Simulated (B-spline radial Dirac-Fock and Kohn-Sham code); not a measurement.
Neutral Ac in the configuration [Rn] 6d1 7s2. Level of theory: independent-particle Coulomb rates on relativistic LDA orbitals, configuration-average energies from Dirac–Fock; calculated with a B-spline radial code.

Predict the main features of the following plot. Auger groups that fill an N6 (4f5/2) hole, as sticks. Kinetic energies count from the vacuum level; very weak lines are left out.

The strongest group is N6-O4O5 at 131.4 eV (19 % of the non-radiative width), followed by N6-O3O4 at 33.01 eV (16 %), N6-O4O4 at 125.2 eV (13 %), N6-O3O5 at 40.56 eV (11 %). The lines shown span 5.695 eV to 206.4 eV.

The result:

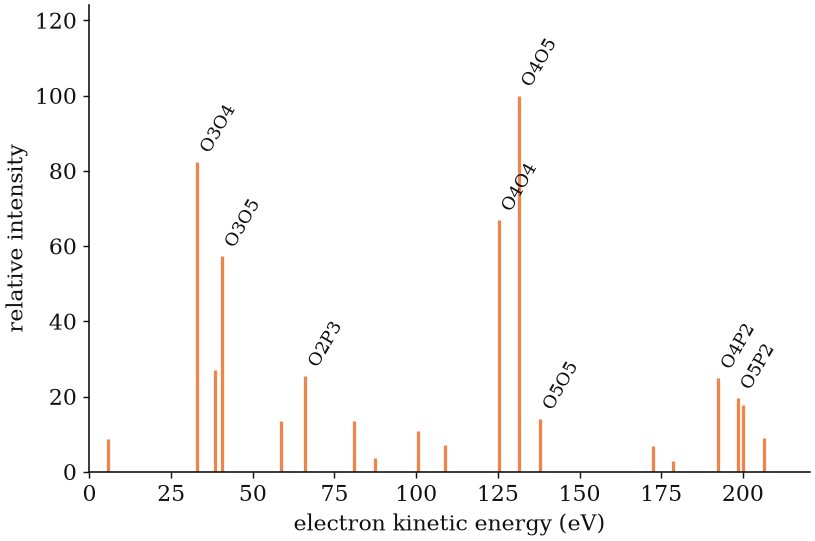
